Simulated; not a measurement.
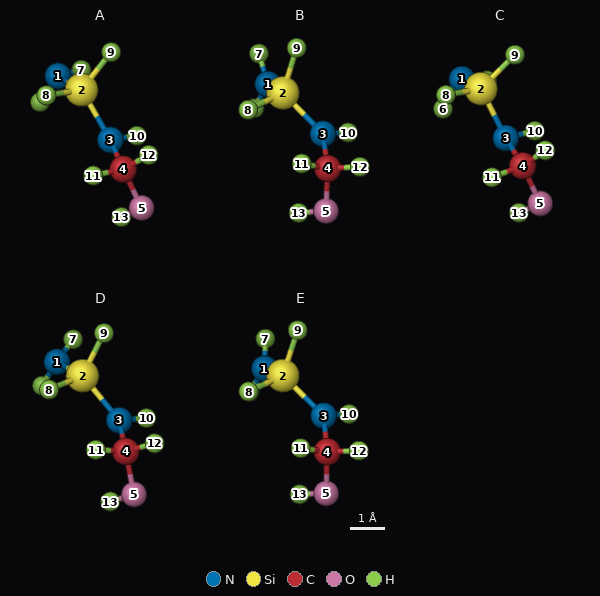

5 geometries from one relaxation of CH8N2OSi, in shuffled order. A ball-and-stick model, seen from a free direction.

The run was meant to prepare an end point of a later path (inversion) calculation, from a guessed geometry; whether the relaxed structure still is that end point isn't judged here.

These are results of RKS PBE0-D4/def2-SVP, not measurements. (no spin polarisation; force threshold 0.015 eV/Å; at most 40 steps)

Put them in the order of the run, from the start to the converged end.

Answer. C, A, D, E, B. They are steps 0, 2, 5, 10, 17, at +1.259 eV, +0.230 eV, +0.072 eV, +0.017 eV relative to the last. The largest move after the best rigid fit is that of H7, 1.18 Å. Largest moves by element: H 1.18 Å, N 0.56 Å, O 0.49 Å, Si 0.20 Å, C 0.18 Å. Among the contacts that change: N1–H6 1.092 → 1.013 Å, C4–H12 1.041 → 1.104 Å, O5–H13 1.024 → 0.964 Å, N1–Si2 1.663 → 1.722 Å. Bond angles that change, for instance: Si2–N1–H6 104.7° → 122.3°, Si2–N3–H10 105.5° → 118.4°, H8–Si2–H9 118.5° → 107.7°. Over 16 accepted moves (17 points after the start) the energy falls by 1.259 eV. Largest force component: 5.1 eV/Å at the start, 0.0051 eV/Å at the end. The line search rejected the trial step at point 16 of the run, counted from 0. The run took 97 s on 2 threads of Arm Neoverse N1 (shared host), peak memory 0.26 GiB.
